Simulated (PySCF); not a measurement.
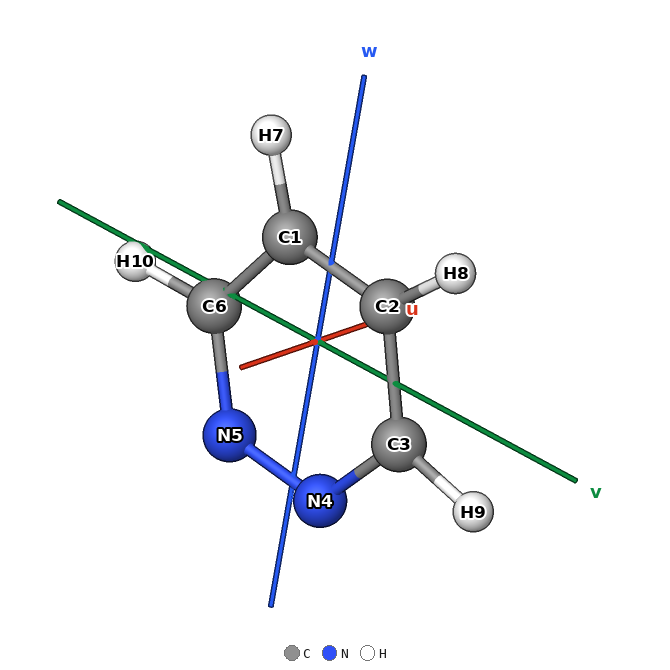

The lines u, v and w are the principal axes of the static dipole polarisability. Geometry: a frame of a GFN2-xTB molecular-dynamics simulation, not a minimum. Computed with PBE0/def2-SVPD (PySCF 2.14.0).

Question. Along which axis is the molecule most polarisable, and along which least?

Answer. Most along v (nearly parallel to the C1–C2 bond), least along u.

Question. Give the three principal values.

Answer. u 35.8, v 70.4, w 65.2 bohr³; mean 57.1, anisotropy 32.3 bohr³.

Time and hardware: the TDDFT PBE0/def2-SVPD run behind this (10 atoms in its input) needed 12 s of wall time on one thread of Intel Xeon Platinum 8259CL, with a peak memory of 0.65 GiB. The host was shared with other jobs.
